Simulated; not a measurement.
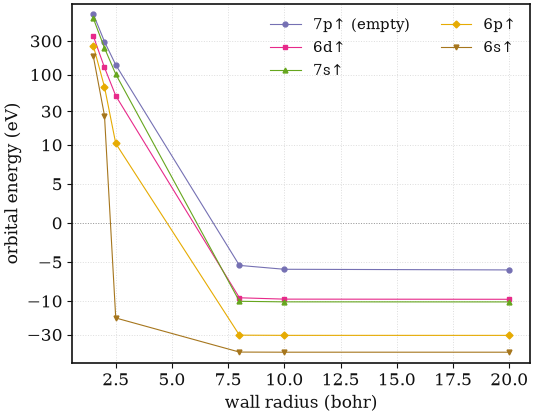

The Th⁺ ion in the configuration [Rn] 6d1 7s2 (high spin). It is put inside a hard spherical wall of varying radius. Method: scalar-relativistic Kohn-Sham, PBE, spin-polarised, spherical densities, point nucleus; computed with the in-house radial solver. The plot shows the outer orbital energies (spin up), on a scale that is linear within ±10 eV and logarithmic beyond.

How do the levels move, and do any cross?

The levels rise as the wall closes in: 6d↑ goes from −9.77 eV at 20 bohr to 354.4 eV at 1.5 bohr and passes zero between 8 and 2.5 bohr. On compression 6d↑ drops below 7s↑ between 8 and 2.5 bohr; the level of higher l rises less. The fastest to rise is 7p↑ (by 731.3 eV), the slowest 6s↑ (by 237.4 eV): the wall presses hardest on the most extended orbitals.

Cost: 6 timed runs behind this needed 0.33 to 0.37 s of wall time each (median 0.35 s), on one thread (processor not recorded).
